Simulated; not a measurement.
**Gap series from Be(0001) / 3.5 Å vacuum / Be(0001)**

Aim: how fast does the conductance fall with the vacuum gap, starting from Be(0001) / 3.5 Å vacuum / Be(0001)?

Method: plane-wave DFT, PBEsol, PAW files; density and current solved under bias between two reservoirs (Landauer), atoms on ideal sites.

**1. Set-up**

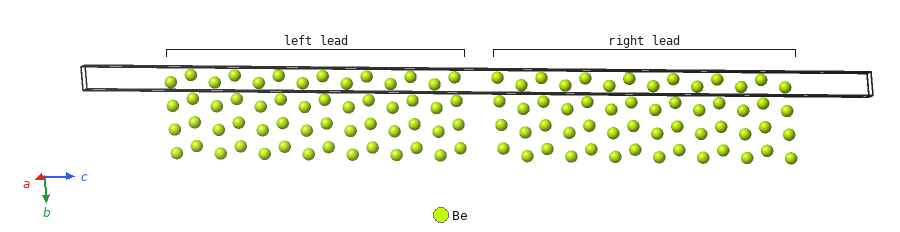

Start, viewed from the side, with the c axis across the page; beryllium green. 1×4×1 cells are drawn.

The cell holds 28 atoms: 28 Be. Its edges and angles: a = 2.287 Å, b = 2.287 Å, c = 64.083 Å, α = 90.0°, β = 90.0°, γ = 120.0°. It derives from Be. Regions: left lead, 14 atoms (14 Be); right lead, 14 atoms (14 Be). Vacuum lies along c.

**2. The sweep at 3.5 Å**

The density is solved on a 10×10 mesh with one point along the slab's normal, since vacuum closes the cell; the transmission takes a finer 22×22 mesh, because tunnelling weighs small parts of the zone. The current is taken at 300 K, and the energy step of 0.036 eV resolves that Fermi function; the density is filled with the wider smearing of 0.1 eV, which the coarser mesh needs. The outer part of each lead acts as a reservoir.

input.yaml

```yaml
crystal:
  lattice:
    - [2.2866, 0.0, 0.0]
    - [-1.1433, 1.9802536883, 0.0]
    - [0.0, 0.0, 64.0829]
  atoms:
    - { symbol: Be, position: [0.3333333333, 0.6666666667, 0.1092335085] }
    - { symbol: Be, position: [0.6666666667, 0.3333333333, 0.137191825] }
    - { symbol: Be, position: [0.3333333333, 0.6666666667, 0.1651501415] }
    - { symbol: Be, position: [0.6666666667, 0.3333333333, 0.193108458] }
    - { symbol: Be, position: [0.3333333333, 0.6666666667, 0.2210667744] }
    - { symbol: Be, position: [0.6666666667, 0.3333333333, 0.2490250909] }
    - { symbol: Be, position: [0.3333333333, 0.6666666667, 0.2769834074] }
    - { symbol: Be, position: [0.6666666667, 0.3333333333, 0.3049417239] }
    - { symbol: Be, position: [0.3333333333, 0.6666666667, 0.3329000404] }
    - { symbol: Be, position: [0.6666666667, 0.3333333333, 0.3608583569] }
    - { symbol: Be, position: [0.3333333333, 0.6666666667, 0.3888166734] }
    - { symbol: Be, position: [0.6666666667, 0.3333333333, 0.4167749899] }
    - { symbol: Be, position: [0.3333333333, 0.6666666667, 0.4447333064] }
    - { symbol: Be, position: [0.6666666667, 0.3333333333, 0.4726916229] }
    - { symbol: Be, position: [0.6666666667, 0.3333333333, 0.5273083771] }
    - { symbol: Be, position: [0.3333333333, 0.6666666667, 0.5552666936] }
    - { symbol: Be, position: [0.6666666667, 0.3333333333, 0.5832250101] }
    - { symbol: Be, position: [0.3333333333, 0.6666666667, 0.6111833266] }
    - { symbol: Be, position: [0.6666666667, 0.3333333333, 0.6391416431] }
    - { symbol: Be, position: [0.3333333333, 0.6666666667, 0.6670999596] }
    - { symbol: Be, position: [0.6666666667, 0.3333333333, 0.6950582761] }
    - { symbol: Be, position: [0.3333333333, 0.6666666667, 0.7230165926] }
    - { symbol: Be, position: [0.6666666667, 0.3333333333, 0.7509749091] }
    - { symbol: Be, position: [0.3333333333, 0.6666666667, 0.7789332256] }
    - { symbol: Be, position: [0.6666666667, 0.3333333333, 0.806891542] }
    - { symbol: Be, position: [0.3333333333, 0.6666666667, 0.8348498585] }
    - { symbol: Be, position: [0.6666666667, 0.3333333333, 0.862808175] }
    - { symbol: Be, position: [0.3333333333, 0.6666666667, 0.8907664915] }
kpoints:
  mp_grid: { grid: [10, 10, 1] }
hamiltonian:
  xc: pbesol
scf:
  occupations: { method: fermi_dirac, width: 0.1 }
  max_iter: 80
output:
  current_voltage:
    leads: [[6, 8], [20, 22]]
    bias: [0.25, 0.5, 1.0]
    kmesh: [22, 22]
    de: 0.036
    electrode_ends: [13, 14]
  write_potential: true
  write_density: true
  volumetric_format: npy
  elf: true
```

Launch:

```bash
dft run input.yaml --threads 8 --pin off --max-ram 14336MiB --backend cpu --events-out ev --progress --plain --runs-dir out
```

Numbers of over 12 decimals in the logs are rounded to 6 here.

Output:

```text
Engine: dft, x86_64-unknown-linux-gnu
Pseudopotentials: kind: paw
Pseudopotential: Be, paw, valence charge 2, recommended cutoff 420 eV (normal), Be.paw
Functional definition: PBEsol
  exchange = pbesol_x
  correlation = pbesol_c
Crystal: 28 atoms, lattice volume = 290.170 Å³
Basis set: ecut = 420 eV, 5663 PW (Γ)
Bands: 56, of which v1, the nominal top of the filled ones, is band 28 counted from 1 (27 counted from 0)
Symmetry: 12 space group operations
Space group: P-6m2 (ITA 187), of the structure as read, at distance tolerance 6.6e-5 Å
k-points: 14 of 100 (time reversal used)
Non-local potential: Be, projectors of the file, l = 0: 2, l = 1: 2, l = 2: 1
PAW form: soft (Blöchl's): semilocal exchange-correlation on the pseudo side does not see the compensation charge
PAW frozen core: Be, regenerated for the run's functional, and the local potential with it (the file was generated under x = pbe(κ = 0.804, μ = 0.219515), c = pbe(β = 0.066725))
PAW one-centre angular grid: Be, 110 points (default); XC on 64 Gauss nodes
Initial density: superposition of atomic densities (neutral atoms: chi_scale 0, normalization atom), corrected by the library's trained network
Initial wavefunctions: pseudopotential atomic-orbital guess
Functional: x = pbesol(κ = 0.804, μ = 0.123457), c = pbesol(β = 0.046)
SCF iter   1: F=—  HF=-2527.465594 eV  |F-HF|=—  |Δ(HF+E_count)|=         —  Δρ=3.71e-3  dr2=5.30e0  ethr=1.77e-3  ⟨swp⟩=9.5  Hψ=5642  notcnv=0  defer=145
preconditioner: auto → LDOS  [metal: Δε(μ)=0.037 eV  Ē_g=9.381 eV  σ=0.100 eV  W_gap=0.09  n_scr=42 (ndim 8)  ℏωp=16.3 eV  f_vac=0.159  D(μ)=4.76/eV (n_scr^D=34)  β→1.0]
SCF iter   2: F=—  HF=-2527.391803 eV  |F-HF|=—  |Δ(HF+E_count)|=   7.38e-2  Δρ=1.17e-3  dr2=2.51e-1  ethr=1.77e-3  ⟨swp⟩=1.6  Hψ=946  notcnv=0  defer=134
SCF iter   3: F=—  HF=-2527.388279 eV  |F-HF|=—  |Δ(HF+E_count)|=   3.52e-3  Δρ=2.67e-4  dr2=1.04e-2  ethr=4.48e-4  ⟨swp⟩=1.2  Hψ=625  notcnv=0  defer=138
SCF iter   4: F=—  HF=-2527.388132 eV  |F-HF|=—  |Δ(HF+E_count)|=   1.46e-4  Δρ=4.54e-5  dr2=1.59e-4  ethr=1.86e-5  ⟨swp⟩=1.6  Hψ=717  notcnv=0  defer=138
SCF iter   5: F=—  HF=-2527.388129 eV  |F-HF|=—  |Δ(HF+E_count)|=   3.41e-6  Δρ=1.83e-5  dr2=2.81e-6  ethr=2.83e-7  ⟨swp⟩=2.2  Hψ=975  notcnv=0  defer=138
SCF iter   6: F=—  HF=-2527.388158 eV  |F-HF|=—  |Δ(HF+E_count)|=   2.92e-5  Δρ=5.39e-6  dr2=2.69e-7  ethr=1.79e-10  ⟨swp⟩=22.0  Hψ=5728  notcnv=0
SCF iter   7: F=-2527.388158 eV  HF=-2527.388158 eV  |F-HF|=6.07e-8  |Δ(HF+E_count)|=   1.34e-8  Δρ=1.96e-6  dr2=7.14e-8  ethr=1.79e-10  ⟨swp⟩=3.1  Hψ=1540  notcnv=0
SCF 1 converged in 7 iterations: F = -2527.388158 eV  dr2 = 7.14e-8
  greatest PAW one-centre occupation: 0.365 electrons in one spin orbital (limit 2), on the Be atom at site 26 (counted from 0), in its partial waves of l = 0
bias +0 V, iteration  1: dr2 4.25e-2 eV, mean Fermi level 4.8473 eV
bias +0 V, iteration  2: dr2 7.04e-4 eV, mean Fermi level 4.8513 eV
bias +0 V, iteration  3: dr2 6.47e-5 eV, mean Fermi level 4.8508 eV
bias +0 V, iteration  4: dr2 5.63e-7 eV, mean Fermi level 4.8509 eV
bias +0 V, iteration  5: dr2 7.16e-8 eV, mean Fermi level 4.8509 eV
bias +0.25 V, iteration  1: dr2 9.29e0 eV, mean Fermi level 4.8467 eV
bias +0.25 V, iteration  2: dr2 9.35e-1 eV, mean Fermi level 4.8446 eV
bias +0.25 V, iteration  3: dr2 2.69e-2 eV, mean Fermi level 4.8468 eV
bias +0.25 V, iteration  4: dr2 1.17e-3 eV, mean Fermi level 4.8467 eV
bias +0.25 V, iteration  5: dr2 1.79e-5 eV, mean Fermi level 4.8467 eV
bias +0.25 V, iteration  6: dr2 1.45e-6 eV, mean Fermi level 4.8467 eV
bias +0.25 V, iteration  7: dr2 1.72e-7 eV, mean Fermi level 4.8467 eV
bias +0.25 V, iteration  8: dr2 3.91e-8 eV, mean Fermi level 4.8467 eV
bias +0.5 V, iteration  1: dr2 1.34e-1 eV, mean Fermi level 4.8383 eV
bias +0.5 V, iteration  2: dr2 5.11e-3 eV, mean Fermi level 4.8398 eV
bias +0.5 V, iteration  3: dr2 2.64e-4 eV, mean Fermi level 4.8393 eV
bias +0.5 V, iteration  4: dr2 2.17e-5 eV, mean Fermi level 4.8393 eV
bias +0.5 V, iteration  5: dr2 5.64e-7 eV, mean Fermi level 4.8393 eV
bias +0.5 V, iteration  6: dr2 1.62e-7 eV, mean Fermi level 4.8393 eV
bias +0.5 V, iteration  7: dr2 3.21e-8 eV, mean Fermi level 4.8393 eV
bias +1 V, iteration  1: dr2 2.80e-2 eV, mean Fermi level 4.8251 eV
bias +1 V, iteration  2: dr2 6.28e-3 eV, mean Fermi level 4.8278 eV
bias +1 V, iteration  3: dr2 1.57e-3 eV, mean Fermi level 4.8268 eV
bias +1 V, iteration  4: dr2 2.82e-4 eV, mean Fermi level 4.8270 eV
bias +1 V, iteration  5: dr2 5.91e-6 eV, mean Fermi level 4.8270 eV
bias +1 V, iteration  6: dr2 2.44e-6 eV, mean Fermi level 4.8270 eV
bias +1 V, iteration  7: dr2 8.54e-7 eV, mean Fermi level 4.8270 eV
bias +1 V, iteration  8: dr2 5.50e-7 eV, mean Fermi level 4.8270 eV
bias +1 V, iteration  9: dr2 8.15e-8 eV, mean Fermi level 4.8270 eV
transmission: 155 of 1508 steps passed
transmission: 316 of 1508 steps passed
[...]
transmission: 1508 of 1508 steps passed
WARN: The output density's exchange-correlation potential varies sharply where the density is thin. Do not read a vacuum level from v_tot or v_xc, or from such a field of the output density. On a cell that repeats whose density bears no net charge and no dipole along the vacuum's axis use v_es (v_loc + v_h of the components); under efield.dipole_correction with no amplitude use v_es + v_field, which holds any externa [...]
SCF converged after 7 iterations
Free energy (F): -2527.388158 eV
Harris-Foulkes:  -2527.388158 eV  (|F-HF|=6.07e-8)
Internal energy: -2527.211323 eV  (E = F + TS)
E sigma→0 (E₀):  -2527.299741 eV
Entropy (-TS):   -0.176835 eV (-6.316 meV/atom)
Fermi energy:    4.850736 eV
--- Per-component energies (eV) ---
  E_band       = 13.791039
  E_kinetic    = 571.377347
  E_local      = -21279.146249  (includes V_loc(G=0)·N_el)
  E_nonlocal   = 123.150904
  E_hartree    = 10605.740212
  E_xc         = -544.191507
  E_vxc        = -575.554059  (∫ρ·V_xc dr)
  E_paw        = -1601.766265  (= ΣΔE_a)
  E_vpaw       = -37.507733  (= ΣTr[D̂ρ^β])
  E_aug_tail   = -0.000019  (compensation charges beyond the density's cutoff)
  E_ewald      = 9597.357377
  E_core_change = 0.266877  (= ΣΔE_core)
  E_smearing   = -0.176835  (= −TS)
  E_closure    = -0.000000  (closes the sum)
  Σ components = -2527.388158   (vs F -2527.388158, Δ=0.00e0)
--- Band table (eV; the first three rows and the last of 14) ---
  k-point 0: bands = [... 24 lower, 0.2777, 0.3352, 1.2357, 2.2691, 2.2693, 3.1559, 6.4595, 6.5172, ... 24 higher]
  k-point 1: bands = [... 24 lower, 0.6232, 0.6846, 1.5901, 2.5953, 2.5955, 3.4406, 6.5586, 6.6205, ... 24 higher]
  k-point 2: bands = [... 24 lower, 1.6396, 1.7146, 2.6416, 3.5500, 3.5511, 4.2596, 6.7743, 6.8540, ... 24 higher]
  k-point 13: bands = [... 24 lower, 4.6255, 4.6302, 4.6715, 4.6717, 4.8168, 4.8236, 4.9189, 4.9667, ... 24 higher]
--- Current–voltage curve ---
  leads      : [6, 8] from 7.00 to 30.29 and [20, 22] from 33.79 to 57.08 Å, reservoirs outside 21.82 and 42.26
  electrodes : end at 30.29 and 33.79 Å
  density    : 81 bands, filled at a thermal energy of 1.000e-1 eV; current at 300 K
  bias (V)   current (A)   every other point   every other energy   edges, levels   drop (V)   electrons moved   misfit (meV)   iterations
        +0      0.0000e0            0.0000e0             0.0000e0        0.0000e0     +0.000            0.00e0           66.2   5
     +0.25     5.5271e-7           4.6656e-7            5.5281e-7      1.5520e-12     +0.193           6.65e-4           80.6   8
      +0.5     8.8647e-7           9.1624e-7            8.8668e-7      2.2293e-11     +0.426           1.98e-3           89.9   7
        +1     1.4226e-6           1.5012e-6            1.4222e-6      2.8776e-11     +0.872           5.68e-3          109.5   9
  At 0 V the conductance is 2.5913e-6 S, 5.7228e13 S/m².
```

The job ended after 26 s (8 threads of Intel Xeon 6975P-C (Granite Rapids), shared host; peak memory 1.4 GiB; 2.9 min of CPU time).

This step gave:

| Quantity | Value |
| --- | --- |
| free energy | -2527.3882 eV |
| energy at zero smearing | -2527.2997 eV |
| Fermi energy | 4.851 eV |
| conductance at 0 V | 5.72e13 S/m² |
| conductance at 0 V per cell | 0.03344 G₀ |
| current at 0.25 V | 5.53e-7 A |
| voltage drop at 0.25 V | 0.1930 V |
| current at 0.5 V | 8.86e-7 A |
| voltage drop at 0.5 V | 0.4263 V |
| current at 1 V | 1.42e-6 A |
| voltage drop at 1 V | 0.8721 V |
| cell area | 4.528 Å² |
| I/V at the lowest positive bias, per cell | 0.02853 G₀ |

Cell area 4.528 Å². The current through one cell, I by bias:

```tsv
bias (V)	current through one cell, I (μA)
0.000	0
0.250	0.553
0.500	0.886
1.000	1.42
```

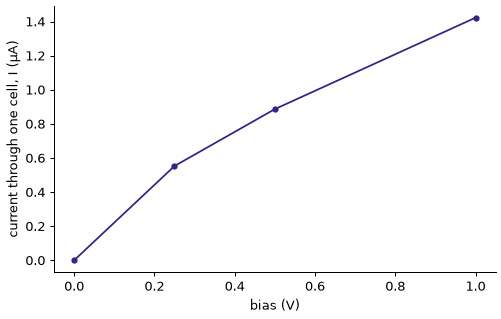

Current through one cell, I against bias.

Curves for up to five of the biases; the window between the two Fermi levels is ±V/2. The transmission per spin, zone mean by energy, zero at the mean Fermi level; read off at these points:

```tsv
energy (eV)	0 V	0.25 V	0.5 V	1 V
-0.60	-	-	-	0.0315
-0.58	-	-	-	0.0330
-0.40	-	-	0.0376	0.0234
-0.36	-	0.0380	0.0426	0.0238
-0.25	0.0450	0.0472	0.0303	0.0208
-0.20	0.0510	0.0336	0.0273	0.0155
-0.14	0.0569	0.0336	0.0276	0.0159
0.00	0.0326	0.0303	0.0187	0.0149
0.20	0.0238	0.0230	0.0200	0.0202
0.36	-	0.0268	0.0212	0.0117
0.40	-	-	0.0235	0.0111
0.60	-	-	-	0.0128
```

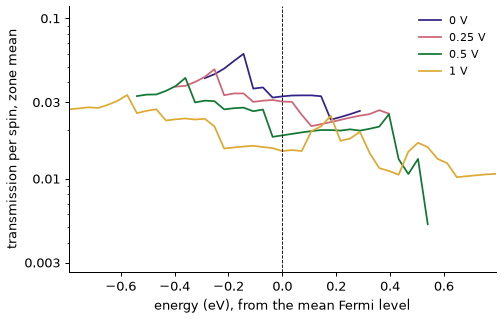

Transmission per spin, zone mean against energy.

The open channels of the leads at 0 V, zone mean by energy, zero at the Fermi level:

```tsv
energy (eV)	channels left	channels right
-0.288	0.248	0.248
-0.252	0.223	0.223
-0.216	0.223	0.223
-0.180	0.223	0.223
-0.144	0.223	0.223
-0.108	0.198	0.198
-0.072	0.198	0.198
-0.036	0.186	0.186
0.000	0.186	0.186
0.036	0.186	0.186
0.072	0.186	0.186
0.108	0.161	0.161
0.144	0.161	0.161
0.180	0.136	0.136
0.216	0.136	0.136
0.252	0.136	0.136
0.288	0.136	0.136
```

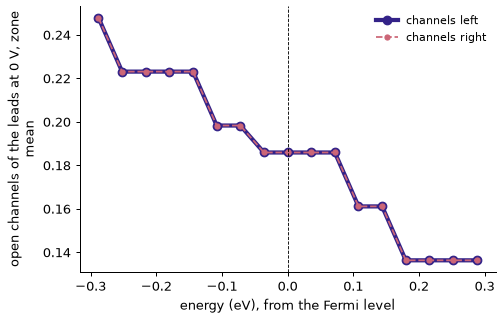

Open channels of the leads at 0 V, zone mean, plotted against energy.

The Hartree potential energy less that at 0 V, planar mean by z:

```tsv
z (Å)	0.25 V (eV)	0.5 V (eV)	1 V (eV)
0	-0.00434	-0.0103	-0.0205
5	0.107	0.212	0.423
10	0.121	0.239	0.478
15	0.113	0.228	0.455
20	0.100	0.213	0.432
25	0.0961	0.215	0.445
30	0.0803	0.202	0.421
35	-0.0571	-0.134	-0.287
40	-0.0923	-0.211	-0.435
45	-0.108	-0.230	-0.462
50	-0.124	-0.252	-0.504
55	-0.128	-0.259	-0.519
60	-0.0966	-0.194	-0.386
```

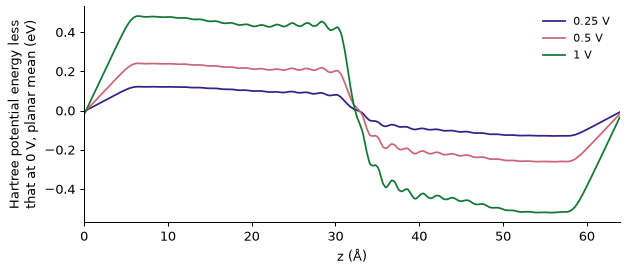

Hartree potential energy less that at 0 V, planar mean, plotted against z.

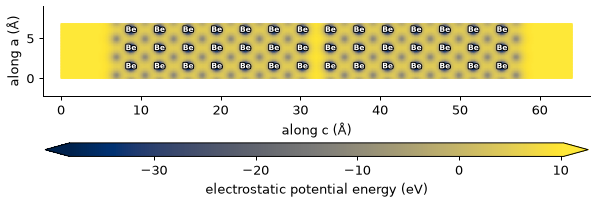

Electrostatic potential energy in the ca plane at fractional y = 0.333, with atoms of Be within 0.2 Å of it. With pseudopotentials it is smooth inside the atoms' cores, unlike the true potential.

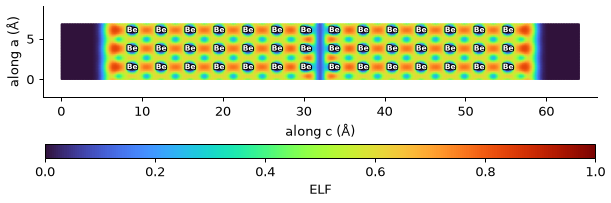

ELF in the ca plane at fractional y = 0.333, with atoms of Be within 0.2 Å of it. It is the smooth field of the valence electrons, not physical close to the nuclei.

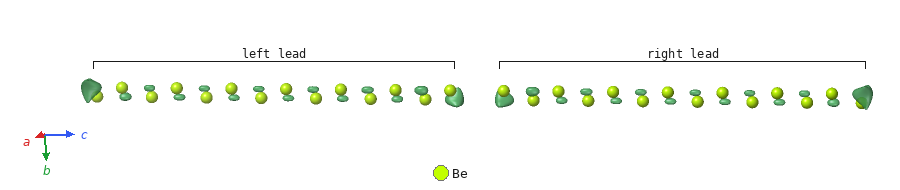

Surface of ELF = 0.75.

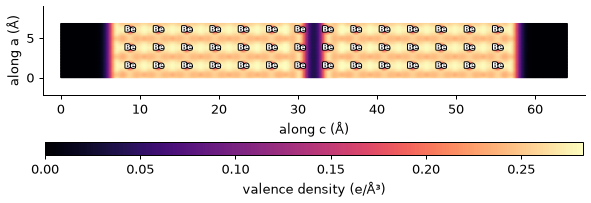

Valence density in the ca plane at fractional y = 0.333, with atoms of Be within 0.2 Å of it. It is the smooth field of the valence electrons, not physical close to the nuclei.

I/V at 0.25 V is 0.02853 G0 per cell.

By hand: at 1 V the transmission averages 0.0181 per spin between −V/2 and V/2, so I ≈ G0 T V = 7.748×10⁻⁵ S × 0.0181 × 1 V = 1.4e-6 A, against 1.4e-6 A from the program's sum.

**3. The sweep at 4.5 Å, gap 4.5 A, plane to plane**

The electrodes are moved to 4.5 Å; the physical settings stay.

The cell differs from the one that the last finished run ended in (c 64.083 → 65.083 Å).

input.yaml

```yaml
crystal:
  lattice:
    - [2.2866, 0.0, 0.0]
    - [-1.1433, 1.9802536883, 0.0]
    - [0.0, 0.0, 65.0829]
  atoms:
    - { symbol: Be, position: [0.3333333333, 0.6666666667, 0.1075551335] }
    - { symbol: Be, position: [0.6666666667, 0.3333333333, 0.13508387] }
    - { symbol: Be, position: [0.3333333333, 0.6666666667, 0.1626126064] }
    - { symbol: Be, position: [0.6666666667, 0.3333333333, 0.1901413428] }
    - { symbol: Be, position: [0.3333333333, 0.6666666667, 0.2176700792] }
    - { symbol: Be, position: [0.6666666667, 0.3333333333, 0.2451988157] }
    - { symbol: Be, position: [0.3333333333, 0.6666666667, 0.2727275521] }
    - { symbol: Be, position: [0.6666666667, 0.3333333333, 0.3002562885] }
    - { symbol: Be, position: [0.3333333333, 0.6666666667, 0.3277850249] }
    - { symbol: Be, position: [0.6666666667, 0.3333333333, 0.3553137614] }
    - { symbol: Be, position: [0.3333333333, 0.6666666667, 0.3828424978] }
    - { symbol: Be, position: [0.6666666667, 0.3333333333, 0.4103712342] }
    - { symbol: Be, position: [0.3333333333, 0.6666666667, 0.4378999707] }
    - { symbol: Be, position: [0.6666666667, 0.3333333333, 0.4654287071] }
    - { symbol: Be, position: [0.6666666667, 0.3333333333, 0.5345712929] }
    - { symbol: Be, position: [0.3333333333, 0.6666666667, 0.5621000293] }
    - { symbol: Be, position: [0.6666666667, 0.3333333333, 0.5896287658] }
    - { symbol: Be, position: [0.3333333333, 0.6666666667, 0.6171575022] }
    - { symbol: Be, position: [0.6666666667, 0.3333333333, 0.6446862386] }
    - { symbol: Be, position: [0.3333333333, 0.6666666667, 0.6722149751] }
    - { symbol: Be, position: [0.6666666667, 0.3333333333, 0.6997437115] }
    - { symbol: Be, position: [0.3333333333, 0.6666666667, 0.7272724479] }
    - { symbol: Be, position: [0.6666666667, 0.3333333333, 0.7548011843] }
    - { symbol: Be, position: [0.3333333333, 0.6666666667, 0.7823299208] }
    - { symbol: Be, position: [0.6666666667, 0.3333333333, 0.8098586572] }
    - { symbol: Be, position: [0.3333333333, 0.6666666667, 0.8373873936] }
    - { symbol: Be, position: [0.6666666667, 0.3333333333, 0.86491613] }
    - { symbol: Be, position: [0.3333333333, 0.6666666667, 0.8924448665] }
kpoints:
  mp_grid: { grid: [10, 10, 1] }
hamiltonian:
  xc: pbesol
scf:
  occupations: { method: fermi_dirac, width: 0.1 }
  max_iter: 80
output:
  current_voltage:
    leads: [[6, 8], [20, 22]]
    bias: [0.25, 0.5, 1.0]
    kmesh: [22, 22]
    de: 0.036
    electrode_ends: [13, 14]
  write_potential: true
  write_density: true
  volumetric_format: npy
```

Output:

```text
[...]
Crystal: 28 atoms, lattice volume = 294.699 Å³
Basis set: ecut = 420 eV, 5725 PW (Γ)
Bands: 56, of which v1, the nominal top of the filled ones, is band 28 counted from 1 (27 counted from 0)
Symmetry: 12 space group operations
[...]
k-points: 14 of 100 (time reversal used)
[...]
k-point 2: bands = [... 24 lower, 1.5150, 1.5309, 3.0977, 3.3701, 3.3734, 3.6330, 6.6166, 6.6546, ... 24 higher]
  k-point 13: bands = [... 24 lower, 4.4562, 4.4568, 4.5002, 4.5003, 4.6584, 4.6587, 4.8076, 4.8112, ... 24 higher]
--- Current–voltage curve ---
[...]
electrodes : end at 30.29 and 34.79 Å
  density    : 77 bands, filled at a thermal energy of 1.000e-1 eV; current at 300 K
[...]
At 0 V the conductance is 1.5332e-7 S, 3.3860e12 S/m².
[key lines of the parts left out:]
SCF converged after 7 iterations
Free energy (F): -2527.310234 eV
Fermi energy:    4.668049 eV
```

It took 25 s on 8 threads; peak memory 1.3 GiB; 2.8 min of CPU time.

This step gave:

| Quantity | Value |
| --- | --- |
| free energy | -2527.3102 eV |
| energy at zero smearing | -2527.2216 eV |
| Fermi energy | 4.668 eV |
| conductance at 0 V | 3.39e12 S/m² |
| conductance at 0 V per cell | 0.001979 G₀ |
| current at 0.25 V | 2.93e-8 A |
| voltage drop at 0.25 V | 0.2347 V |
| current at 0.5 V | 4.39e-8 A |
| voltage drop at 0.5 V | 0.4832 V |
| current at 1 V | 7.95e-8 A |
| voltage drop at 1 V | 0.9836 V |
| I/V at the lowest positive bias, per cell | 0.001512 G₀ |

Cell area 4.528 Å². The current through one cell, I by bias:

```tsv
bias (V)	current through one cell, I (nA)
0.000	0
0.250	29.3
0.500	43.9
1.000	79.5
```

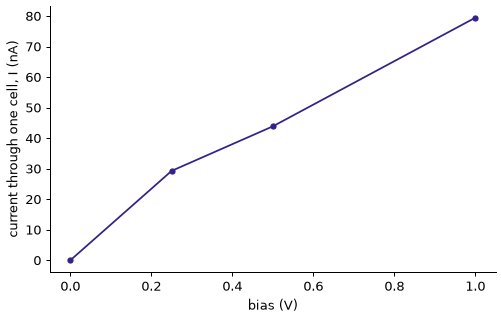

Current through one cell, I, plotted against bias.

I/V at 0.25 V is 0.001512 G0 per cell, against 0.02853 at 3.5 Å. The conductance at 0 V is 1.3 times that: the 0 V transmission averaged over ±0.125 eV is 0.0021; the step from there to 0.0015 is the change of the transmission under bias.

(Part 1 of 2 ends here.)

[Logs are printed without paths, hosts, clocks, repeated set-up lines and the standing remarks that a program may print on its own settings, such as how far it seeks lower states.]

[Hosts, paths, dates, database ids (printed as entryN), source tags and the programs' standing remarks are cut or masked in the printed files.]
